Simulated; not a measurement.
# Quasiparticle gap of SiC (honeycomb monolayer)

How far does one-shot GW move the PBE gap of SiC (honeycomb monolayer)?

Method: PBE, then G0W0 on it, plane waves, PAW.

## Step 1: Starting point

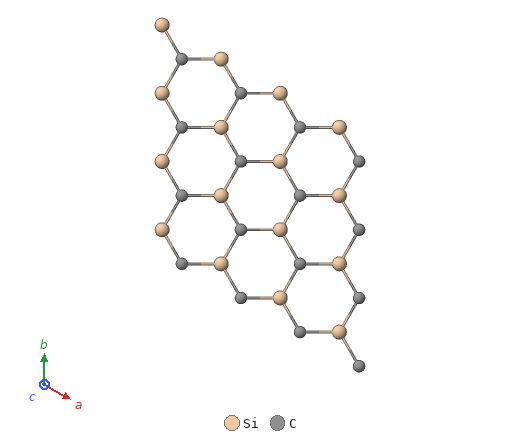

Start, viewed from above; silicon light orange, carbon grey. 4×4×1 cells are drawn.

The cell holds 2 atoms: 1 Si and 1 C. Its edges and angles: a = 3.097 Å, b = 3.097 Å, c = 23.200 Å, α = 90.0°, β = 90.0°, γ = 120.0°. Vacuum lies along c.

The structure was relaxed with PBE. The runs that relaxed it are not among those shown. The default PAW set here is soft_2. Its files were made with PBE. The Coulomb interaction is cut off across the vacuum.

## Step 2: The PBE band structure

Levels along a band path, at the cheap level, show where the edges lie and whether the meshes to come will hold them.

This step: DFT, PBE, plane waves, PAW.

input.yaml reads:

```yaml
crystal:
  lattice:
    - [3.0965798456, 0.0, 0.0]
    - [-1.5482899228, 2.6817168112, 0.0]
    - [0.0, 0.0, 23.2]
  atoms:
    - { symbol: Si, position: [0.3333333333, 0.6666666667, 0.4999996192] }
    - { symbol: C, position: [0.6666666667, 0.3333333333, 0.5000003808] }
  periodic: [true, true, false]
kpoints:
  mp_grid: { grid: [9, 9, 1] }
  band_path:
    path:
      - [0, 0, 0]
      - [0.5, 0, 0]
      - [0.3333333333333, 0.3333333333333, 0]
      - [0, 0, 0]
    npoints: 10
hamiltonian:
  xc: pbe
scf:
  occupations: { method: fermi_dirac, width: 0.02 }
  n_extra_bands: 4
output:
  eigenvalues: true
  write_density: true
  write_potential: true
  elf: true
  volumetric_format: npy
```

Run with:

```console
dft run input.yaml --threads 3 --pin off --max-ram 64512MiB --backend cuda --events-out ev --progress --plain --runs-dir out --devices 1 --max-vram 24GiB  # rebuilt from the run's record
```

Numbers of over 12 decimals in the logs are rounded to 6 here.

The log of the run:

```text
Warning: the atoms were moved onto the symmetric positions of the space group found under crystal.symmetry.tolerance 1.0e-5 (fractional; no operation is sought that the atoms, as they stand in a round, miss by more than twice it, and no atom is moved by as much as it), and the run uses the moved positions. Before a round's move an operation carried an atom to 1.77e-5 Å from where it should land, the largest such dist [...]
scf.n_extra_bands = 4 over 4 filled bands (N_el = 8.0): the run solves 8 bands
GPUs: using 1 of 1 available (devices: 1).
Engine: dft, x86_64-unknown-linux-gnu
Pseudopotentials: kind: paw
Pseudopotential: Si, paw, valence charge 4, recommended cutoff 420 eV (normal), Si.paw
Pseudopotential: C, paw, valence charge 4, recommended cutoff 420 eV (normal), C.paw
Functional definition: PBE
  parameter kappa = 0.804
  parameter beta = 0.066725
  exchange = pbe_x(kappa = kappa, mu = beta*pi^2/3)
  correlation = pbe_c(beta = beta)
device memory: the entry about to start is reckoned to put 1.9 GiB on a device that reports 66.2 GiB free (of which the cap on the GPU budget leaves the run 24.0 GiB)
GPU FFT provider: cuFFT
GPU libraries: cuBLAS 13.8.2, cuFFT 12.4.0, cuSOLVER 12.3.4
Crystal: 2 atoms, lattice volume = 192.656 Å³
Basis set: ecut = 420 eV, 3737 PW (Γ)
Bands: 8, of which v1, the nominal top of the filled ones, is band 4 counted from 1 (3 counted from 0)
Symmetry: 12 space group operations
Space group: P-6m2 (ITA 187), of the structure as read, at distance tolerance 5.8e-5 Å
k-points: 12 of 81 (time reversal used)
Non-local potential: Si, projectors of the file, l = 0: 2, l = 1: 2, l = 2: 2
Non-local potential: C, projectors of the file, l = 0: 2, l = 1: 2, l = 2: 1
PAW form: soft (Blöchl's): semilocal exchange-correlation on the pseudo side does not see the compensation charge
PAW one-centre angular grid: Si, 110 points (default); XC on 64 Gauss nodes
PAW one-centre angular grid: C, 110 points (default); XC on 64 Gauss nodes
Initial density: superposition of atomic densities (neutral atoms: chi_scale 0, normalization atom), corrected by the library's trained network
Initial wavefunctions: pseudopotential atomic-orbital guess
GPU buffer pool allocated for 92160 grid points (all kernels)
GPU transforms: local potential and band sums: pruned to the plane-wave sphere, on 24×24×160
Functional: x = pbe(κ = 0.804, μ = 0.219515), c = pbe(β = 0.066725)
SCF iter   1: F=—  HF=-886.151596 eV  |F-HF|=—  |Δ(HF+E_count)|=         —  Δρ=1.12e-3  dr2=2.45e-3  ethr=1.77e-3  ⟨swp⟩=10.4  Hψ=1206  notcnv=0
preconditioner: auto → none  [insulator: Δε(μ)=2.550 eV  Ē_g=11.377 eV  σ=0.020 eV  W_gap=1.00  n_scr=10 (ndim 8)  ℏωp=7.6 eV  f_vac=0.786  D(μ)=0.00/eV (n_scr^D=0)  ε∞_Penn≈1.4]
SCF iter   2: F=—  HF=-886.152609 eV  |F-HF|=—  |Δ(HF+E_count)|=   1.01e-3  Δρ=5.22e-4  dr2=5.92e-4  ethr=3.06e-5  ⟨swp⟩=4.2  Hψ=359  notcnv=0
SCF iter   3: F=—  HF=-886.153095 eV  |F-HF|=—  |Δ(HF+E_count)|=   4.86e-4  Δρ=3.86e-4  dr2=3.29e-4  ethr=7.39e-6  ⟨swp⟩=3.2  Hψ=217  notcnv=0
SCF iter   4: F=—  HF=-886.153065 eV  |F-HF|=—  |Δ(HF+E_count)|=   2.93e-5  Δρ=7.81e-5  dr2=8.93e-6  ethr=4.12e-6  ⟨swp⟩=3.6  Hψ=213  notcnv=0
SCF iter   5: F=—  HF=-886.153089 eV  |F-HF|=—  |Δ(HF+E_count)|=   2.34e-5  Δρ=1.79e-5  dr2=5.22e-7  ethr=1.12e-7  ⟨swp⟩=3.1  Hψ=213  notcnv=0
SCF iter   6: F=-886.153090 eV  HF=-886.153090 eV  |F-HF|=3.77e-9  |Δ(HF+E_count)|=   1.36e-6  Δρ=3.06e-6  dr2=2.12e-8  ethr=1.25e-9  ⟨swp⟩=9.5  Hψ=581  notcnv=0
SCF 1 converged in 6 iterations: F = -886.153090 eV  dr2 = 2.12e-8
  greatest PAW one-centre occupation: 0.652 electrons in one spin orbital (limit 2), on the C atom at site 1 (counted from 0), in its partial waves of l = 0
device memory: the entry about to start is reckoned to put 0.8 GiB on a device that reports 65.1 GiB free (of which the cap on the GPU budget leaves the run 24.0 GiB)
NSCF: frozen V_eff on 31 k-points, pencils in batches of 32, up to order 40
WARN: The output density's exchange-correlation potential varies sharply where the density is thin. Do not read a vacuum level from v_tot or v_xc, or from such a field of the output density. On a cell that repeats whose density bears no net charge and no dipole along the vacuum's axis use v_es (v_loc + v_h of the components); under efield.dipole_correction with no amplitude use v_es + v_field, which holds any externa [...]
SCF converged after 6 iterations
Free energy (F): -886.153090 eV
Harris-Foulkes:  -886.153090 eV  (|F-HF|=3.77e-9)
Internal energy: -886.153090 eV  (E = F + TS)
E sigma→0 (E₀):  -886.153090 eV
Fermi energy:    -3.755550 eV
--- Per-component energies (eV) ---
  E_band       = -85.101998
  E_kinetic    = 131.427323
  E_local      = -3743.793777  (includes V_loc(G=0)·N_el)
  E_nonlocal   = 52.682434
  E_hartree    = 1795.050807
  E_xc         = -103.406448
  E_vxc        = -106.393882  (∫ρ·V_xc dr)
  E_paw        = -612.032325  (= ΣΔE_a)
  E_vpaw       = -9.123425  (= ΣTr[D̂ρ^β])
  E_aug_tail   = 0.000014  (compensation charges beyond the density's cutoff)
  E_ewald      = 1593.918881
  E_smearing   = -0.000000  (= −TS)
  E_closure    = -0.000000  (closes the sum)
  Σ components = -886.153090   (vs F -886.153090, Δ=0.00e0)
--- Band table (eV; the first three rows and the last of 12) ---
  k-point 0: bands = ["-18.7160", "-8.7910", "-6.3637", "-6.3637", "-1.9670 (-1.9670°)", "-0.3157 (-0.3272°)", "0.2540", "0.8108"]
  k-point 1: bands = ["-18.5135", "-8.5787", "-7.2129", "-6.5959", "-1.6481 (-1.6481°)", "-0.0859 (-0.0956°)", "0.5250", "1.0393"]
  k-point 2: bands = ["-17.9191", "-9.0393", "-7.9556", "-7.1018", "-1.0160", "0.4359 (0.4336°)", "0.6945", "1.4551"]
  k-point 11: bands = ["-15.1768", "-12.2980", "-10.6829", "-5.0305", "-2.4718", "1.8836", "2.1920", "3.7739"]
  ° read free of the cell's end (the report's vacuum.weakly_bound_levels)
```

It took 3.4 s on 1 × NVIDIA H100 80GB HBM3 (shared by 3 runs) with 3 threads of AMD EPYC 7R13 (Zen 3), shared host; peak memory 0.95 GiB.

Reading the cycles: dr2 is the Hartree energy of the density residual (eV), the measure of convergence; HF is the Harris–Foulkes estimate of the energy, which meets the free energy F at convergence.

This step gave:

- filled bands: 4
- gap: 2.544 eV
- valence top at: K
- conduction bottom at: M
- least direct gap: 2.559 eV
- cell height: 23.20 Å
- thickness between outer atoms: 0 Å
- ionisation potential (top face): 5.030 eV
- electron affinity (top face): 2.486 eV

The gap is indirect, with the least direct gap 0.014 eV higher.

The electronic bands at the labelled points (eV, zero at the top of the highest nominally filled band; v1 is the highest filled band, c1 the lowest empty one):

| point | v4 | v3 | v2 | v1 | c1 | c2 | c3 | c4 |
| --- | --- | --- | --- | --- | --- | --- | --- | --- |
| Γ | -13.69 | -3.76 | -1.33 | -1.33 | 3.06 | 4.71 | 5.28 | 5.84 |
| M | -10.74 | -7.88 | -2.86 | -0.70 | 2.54 | 3.84 | 8.01 | 9.13 |
| K | -10.15 | -7.27 | -5.65 | 0.00 | 2.56 | 6.91 | 7.22 | 8.80 |
| Γ | -13.69 | -3.76 | -1.33 | -1.33 | 3.06 | 4.71 | 5.28 | 5.84 |

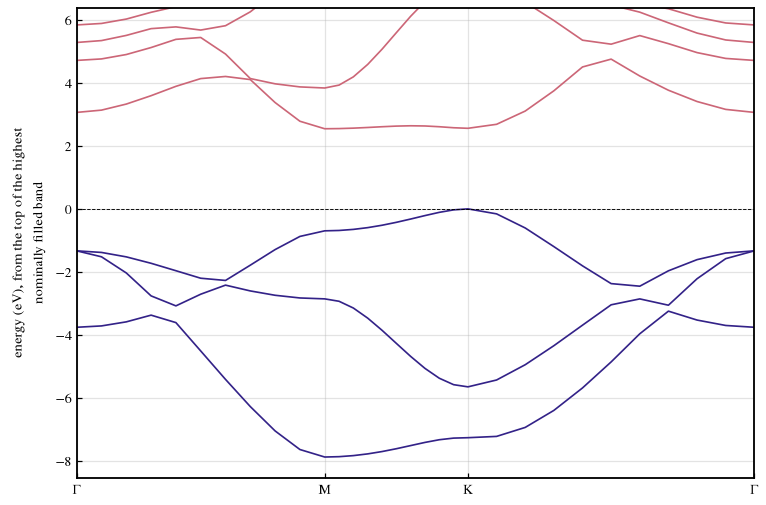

Electronic bands along the path; lines of filled and empty bands in two colours.

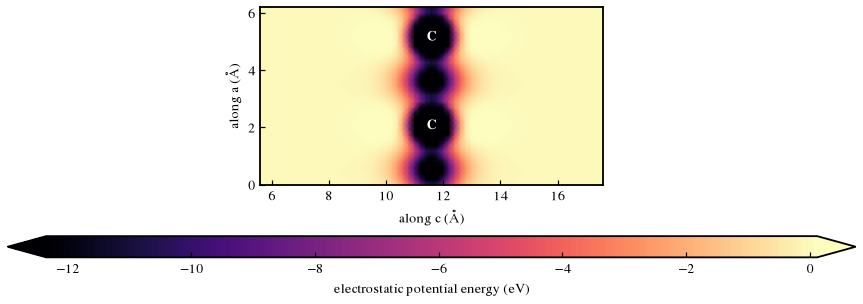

Electrostatic potential energy in the ca plane at fractional y = 0.333, with atoms of C within 0.2 Å of it. With pseudopotentials it is smooth inside the atoms' cores, unlike the true potential. The far vacuum is left out of the map.

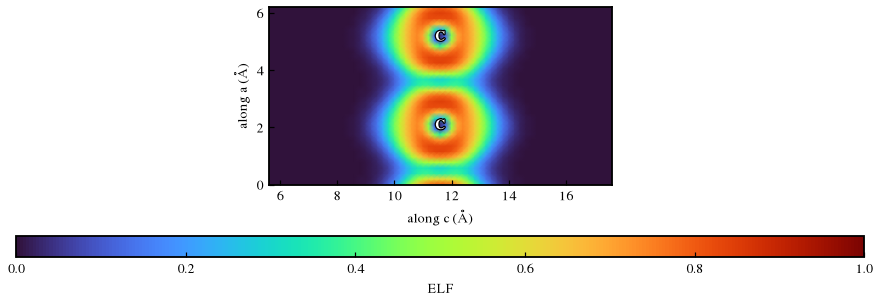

ELF in the ca plane at fractional y = 0.333, with atoms of C within 0.2 Å of it. It is the smooth field of the valence electrons, not physical close to the nuclei. The far vacuum is left out of the map.

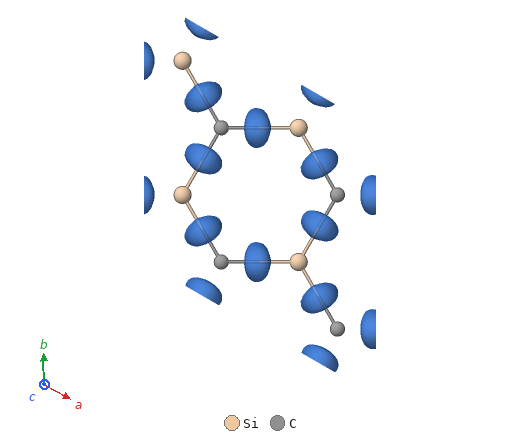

Surface of ELF = 0.84. 2×2×1 cells are drawn.

## Step 3: G0W0 on the 9×9×1 mesh

G0W0 replaces the xc potential by the self-energy, built once from these orbitals. Only a window of levels is corrected, while the sums run over the empty bands that the input names.

This step: G0W0 on PBE, plane waves, PAW.

input.yaml, the sections that differ from step 2:

```yaml
kpoints:
  mp_grid: { grid: [9, 9, 1] }
scf:
  occupations: { method: fixed }
  convergence: { dr2_threshold: 1.0e-10 }
gw:
  n_empty_bands: 504
  ecut_chi: 110.0
  qp_bands: [v2, c2]
  qp_kpoints: band_edges
  screening: { model: contour_deformation }
# crystal, hamiltonian: as in step 2
# output: removed
```

The log of the run:

```text
[...]
GPUs: using 1 of 1 available (devices: 1).
[...]
GPU FFT provider: cuFFT
GPU libraries: cuBLAS 13.8.2, cuFFT 12.4.0, cuSOLVER 12.3.4
Crystal: 2 atoms, lattice volume = 192.656 Å³
Basis set: ecut = 420 eV, 3737 PW (Γ)
Bands: 8, of which v1, the nominal top of the filled ones, is band 4 counted from 1 (3 counted from 0)
[... 1 set-up line as in the run before ...]
[...]
k-points: 12 of 81 (time reversal used)
[...]
GPU buffer pool allocated for 92160 grid points (all kernels)
[...]
SCF iter   1: F=—  HF=-886.151530 eV  |F-HF|=—  |Δ(HF+E_count)|=         —  Δρ=1.04e-3  dr2=2.38e-3  ethr=1.77e-3  ⟨swp⟩=6.8  Hψ=840  notcnv=0  defer=23
[...]
SCF iter   8: F=-886.153090 eV  HF=-886.153090 eV  |F-HF|=3.30e-12  |Δ(HF+E_count)|=  9.18e-10  Δρ=3.13e-8  dr2=2.20e-12  ethr=1.25e-12  ⟨swp⟩=11.8  Hψ=735  notcnv=0
SCF 1 converged in 8 iterations: F = -886.153090 eV  dr2 = 2.20e-12
[...]
NSCF: frozen V_eff on 12 k-points
the band table was solved once the SCF had ended and its energy, with any forces and stress, was formed, with the checks that follow a solve (1323 applications of the Hamiltonian). They found nothing against the state; the energy, forces and stress were not computed again (output.eigenvalues in the input reference)
[...]
G₀W₀ screening: q 1/12
[... further progress lines ...]
[...]
SCF converged after 8 iterations
Free energy (F): -886.153090 eV
[...]
Internal energy: -886.153090 eV  (E = F + TS)
E sigma→0 (E₀):  -886.153090 eV
Fermi energy:    -5.030401 eV
[...]
--- Band table (eV; the first three rows and the last of 12) ---
[...]
° read free of the cell's end (the report's vacuum.weakly_bound_levels)
--- G₀W₀: contour deformation, 6 samples at zero and on the imaginary axis and 3 off it, 81 q-points, 504 empty bands' worth ---
  eigenvalues of the whole cell's RPA ε∞ on this k-mesh (on a slab, of 1 + 4πα/V) = 1.1080, 2.0966, 2.0966; static W/v taken at q = 0 is 0.677027
  gw.qp_kpoints: band_edges: 9 of 12 stored k-points solved, in 1 pass; an edge of the gap read off the rows below is read off those points alone
    valence top: of the k-points left out ik 7 came nearest to being solved in a further pass, in band 4 (counted from 1, as in the quasiparticle table): it holds the edge there only if its correction is more favourable than any solved in that band by at least 1.265 eV; those differ by 0.138 eV
    conduction bottom: of the k-points left out ik 7 came nearest to being solved in a further pass, in band 5 (counted from 1, as in the quasiparticle table): it holds the edge there only if its correction is more favourable than any solved in that band by at least 0.845 eV; those differ by 0.349 eV
    ik  band        ε_KS         Σx   Σc(E_QP)       V_xc       Z   E_QP_lin       E_QP  E_QP is
     0     3     -6.3635   -19.2947     2.2403   -16.1317  0.7383    -7.3103    -7.2863  root
     0     4     -6.3635   -19.2947     2.2403   -16.1317  0.7383    -7.3103    -7.2863  root
     0     5     -1.9670    -3.5494    -2.7944    -6.8555  0.8022    -1.4488    -1.4553  root
     0     6     -0.3170    -0.7462    -1.2496    -2.1691  0.8873    -0.1432    -0.1438  root
     1     3     -7.2127   -19.3185     2.4867   -15.8821  0.7253    -8.1935    -8.1624  root
     1     4     -6.5957   -19.2686     2.3038   -16.0267  0.7359    -7.5596    -7.5338  root
     1     5     -1.6481    -3.3569    -2.7690    -6.6297  0.8017    -1.1378    -1.1443  root
     1     6     -0.0870    -0.8757    -1.3357    -2.4092  0.8805     0.1115     0.1108  root
     2     3     -7.9555   -15.1107     2.6508   -11.4902  0.6669    -8.9753    -8.9252  root
     2     4     -7.1016   -19.2710     2.4611   -15.8410  0.7306    -8.1004    -8.0706  root
     2     5     -1.0160    -3.9596    -3.1338    -7.6813  0.7856    -0.4181    -0.4281  root
     2     6      0.4354    -2.5887    -2.3386    -5.3575  0.8103     0.8728     0.8656  root
     3     3     -7.5797   -19.3223     2.6214   -15.7058  0.7261    -8.6087    -8.5748  root
     3     4     -6.9838   -14.8798     2.0683   -11.8427  0.7020    -8.0061    -7.9525  root
     3     5     -0.8816    -6.6838    -4.0055   -11.5419  0.7595    -0.0070    -0.0290  root
     3     6     -0.6260    -6.5172    -4.0072   -11.2422  0.7227     0.1202     0.0918  root
     4     3     -7.8532   -19.3661     2.7154   -15.6418  0.7230    -8.8974    -8.8621  root
     4     4     -5.9437   -14.9871     1.5310   -12.5276  0.7249    -6.9013    -6.8722  root
     4     5     -2.1955    -6.4699    -3.4054   -10.5283  0.7571    -1.5306    -1.5425  root
     4     6     -1.1490    -7.3122    -4.0691   -12.2859  0.7609    -0.2212    -0.2445  root
     6     3     -7.9144   -19.0299     2.6749   -15.3636  0.7186    -8.9449    -8.9058  root
     6     4     -7.3566   -14.9489     2.2870   -11.6848  0.6897    -8.3861    -8.3336  root
     6     5     -0.3654    -4.3832    -3.4316    -8.4543  0.7688     0.2882     0.2740  root
     6     6      0.0906    -6.1195    -4.1240   -10.9476  0.7063     0.8185     0.7947  root
     8     3     -8.6233   -19.0999     2.9259   -15.1672  0.7082    -9.6757    -9.6300  root
     8     4     -5.6033   -15.1407     1.3995   -12.8391  0.7293    -6.5305    -6.5055  root
     8     5     -2.4379    -6.3963    -3.3617   -10.3941  0.7602    -1.7911    -1.8017  root
     8     6     -0.2899    -7.3687    -4.2683   -12.5469  0.7447     0.6491     0.6199  root
    10     3     -9.8874   -18.8177     3.4097   -14.4313  0.6735   -10.9167   -10.8641  root
    10     4     -5.4738   -15.0103     1.2874   -12.8383  0.7313    -6.3823    -6.3584  root
    10     5     -2.1732    -6.7903    -3.4910   -10.9411  0.7506    -1.5009    -1.5135  root
    10     6      1.3609    -6.3477    -4.7442   -11.8714  0.6813     2.1607     2.1403  root
    11     3    -10.6828   -18.5858     3.7348   -13.8838  0.6583   -11.6982   -11.6501  root
    11     4     -5.0304   -15.3490     1.1509   -13.3595  0.7354    -5.8878    -5.8690  root
    11     5     -2.4717    -6.6302    -3.4738   -10.7401  0.7540    -1.8248    -1.8357  root
    11     6      1.8836    -3.1345    -3.7288    -7.4327  0.8111     2.4444     2.4530  root
```

It took 23 s on 1 × NVIDIA H100 80GB HBM3 (shared by 3 runs) with 3 threads; peak memory 2.1 GiB; 28 s of CPU time.

This step gave:

```
bands summed                                 : 508
plane waves in the screening matrix          : 525
q-points in the mesh                         : 81
G0W0 gap on the mesh                         : 4.033 eV
k of the valence top                         : 0.3333, 0.3333, 0
k of the conduction bottom                   : 0.3333, 0.3333, 0
starting gap on the mesh                     : 2.559 eV
Z at the valence top                         : 0.7354
Z at the conduction bottom                   : 0.7540
least direct G0W0 gap on the computed points : 4.033 eV
```

The gap on the mesh goes from 2.56 eV to 4.03 eV, a correction of +1.47 eV. Between the two edge states, bare exchange in place of the xc potential would open the gap by 6.10 eV, and correlation takes back 4.62 eV.

Limits: finite bands, cutoff and mesh; coarse mesh for a sheet. v1 is the top filled band, c1 the lowest empty one. The levels before and after the correction (eV, zero at the valence-band top of each column):

|  | conduction bottom | valence top |
| --- | --- | --- |
| Kohn-Sham | 2.56 | 0.00 |
| G0W0 | 4.03 | 0.00 |

|  | level | occupation | energy (eV) |
| --- | --- | --- | --- |
| Kohn-Sham | (0.333 0.333 0) v2 | 2 | -5.652 |
| Kohn-Sham | (0.333 0.333 0) v1 | 2 | 0.000 |
| Kohn-Sham | (0.333 0.333 0) c1 | 0 | 2.559 |
| Kohn-Sham | (0.333 0.333 0) c2 | 0 | 6.914 |
| G0W0 | (0.333 0.333 0) v2 | 2 | -5.781 |
| G0W0 | (0.333 0.333 0) v1 | 2 | 0.000 |
| G0W0 | (0.333 0.333 0) c1 | 0 | 4.033 |
| G0W0 | (0.333 0.333 0) c2 | 0 | 8.322 |

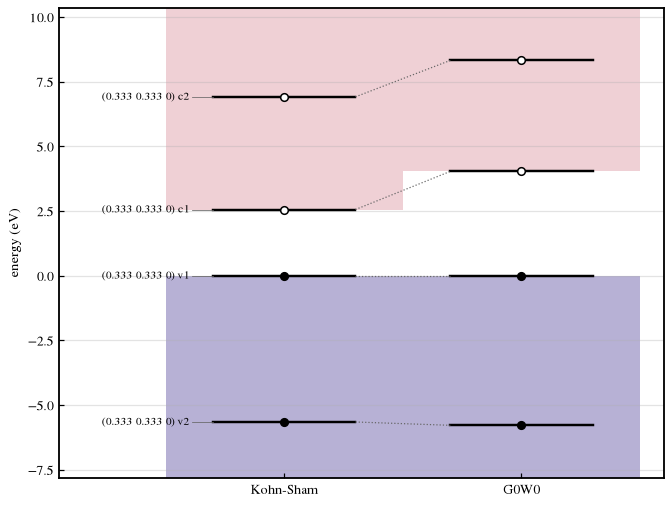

Levels before and after the correction. Shaded: valence and conduction bands. Filled marks are occupied levels, open marks empty ones.

The parts of the quasiparticle energy at the two band edges (eV; QP = start + Σx + Σc − Vxc):

| run | edge | start | Σx | Σc | Vxc | Z | QP |
| --- | --- | --- | --- | --- | --- | --- | --- |
| G0W0 | valence top | -5.03 | -15.35 | 1.15 | -13.36 | 0.74 | -5.87 |
| G0W0 | conduction bottom | -2.47 | -6.63 | -3.47 | -10.74 | 0.75 | -1.84 |

The mesh misses an edge: the PBE gap is 2.56 eV on it and 2.54 eV over path and its own mesh together. Taking the shift of +1.47 eV as rigid gives 4.02 eV for the zone.

## Step 4: Summary of results

```yaml
pbe_gap: 2.54 eV, indirect (only 14 meV under the direct gap)
g0w0_gap_on_the_mesh: 4.03 eV, from k = (0.333, 0.333, 0.000) to k = (0.333, 0.333, 0.000)
g0w0_gap_over_the_zone_rigid_shift: 4.02 eV
gw_settings: 9×9×1 mesh, 504 empty bands, screening to 110 eV
known_limits: not at the basis limit; coarse mesh for a sheet
```

The correction moves the gap on the mesh from 2.56 eV to 4.03 eV (+1.47 eV): the valence edge shifts by −0.84 eV and the conduction edge by +0.64 eV on the run's own scale; in a sheet such absolute shifts are far from their band limit. Z is 0.74 and 0.75 at the edges, as usual for well-defined quasiparticles. The GW step took 23 s, about 6.8 times the 3.4 s of the PBE step. The run is at finite bands, cutoff and mesh; with a second rung (508 bands and 110 eV gave 4.03 eV, 931 bands and 165 eV 4.11 eV), a line in one over the bands estimates the limit at 4.19 eV on this mesh. The mesh in the plane is coarse for a sheet; gap and any exciton binding can still move on denser ones.

[Paths, hosts, dates, memory and timing lines, banners, echoed tables and standing remarks are left out of the program output.]

[Logs are printed without paths, hosts, clocks, repeated set-up lines and the standing remarks that a program may print on its own settings, such as how far it seeks lower states.]

[Runs of the session that timed out or met a known fault of the program may be left out.]

[Cells called generated may have been cut or substituted from an entry of the Crystallography Open Database or the Materials Project.]

[Hosts, paths, dates, database ids (printed as entryN), source tags and the programs' standing remarks are cut or masked in the printed files.]
